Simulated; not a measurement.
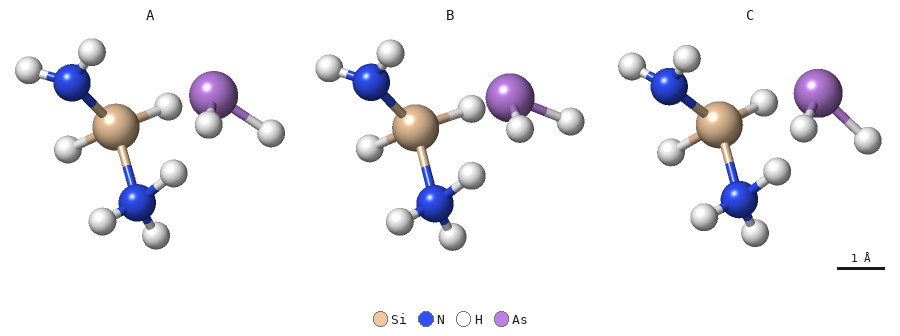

3 geometries from one constrained relaxation of SiAsN$_{2}$H$_{9}$, in shuffled order. The picture is a ball-and-stick view, seen at a tilt.

The reaction that was planned forms Si1–As7, N2–H6 and breaks Si1–N2, H6–As7 (atoms numbered from 1 in input order).

Method: RKS PBE0-D4/def2-SVP. Settings: held fixed: the distance between atoms 1 (Si) and 7 (As), the distance between atoms 2 (N) and 6 (H), the distance between atoms 1 (Si) and 2 (N), the distance between atoms 6 (H) and 7 (As), counting from 1; force threshold 0.04 eV/Å; at most 150 steps.

Put them in the order of the run, from the start to the converged end.

Answer. C, A, B. They are steps 0, 4, 11, at +4.64 kcal/mol, +0.56 kcal/mol relative to the last. After 8 accepted moves (11 points after the start) the energy has fallen by 4.64 kcal/mol. The largest force component goes from 0.64 to 0.02 eV/Å. The line search rejected the trial steps at points 3, 8, 10 of the run. The atom that moves furthest after the best rigid fit is an H atom (0.44 Å). By element the largest moves are H 0.44 Å, As 0.23 Å, N 0.14 Å, Si 0.10 Å. Among the contacts that change: H–Si 1.465 → 1.485 Å, N–Si 1.726 → 1.707 Å, H–N 1.007 → 1.014 Å, H–Si 1.500 → 1.506 Å. Bond angles that change, for instance: N–Si–H 115.4° → 106.1°, N–Si–H 94.8° → 100.5°, N–Si–N 106.7° → 112.3°.

Cost: the PBE0-D4/def2-SVP run behind this (13 atoms in its input) took 16 s (wall time) on 8 threads of Arm Neoverse V2. Launch command: `dft run in.yaml --threads 8 --pin off --events-out ev --progress --plain --max-ram 19148MiB`. The host was shared, so the time is rough. The program was a development build.
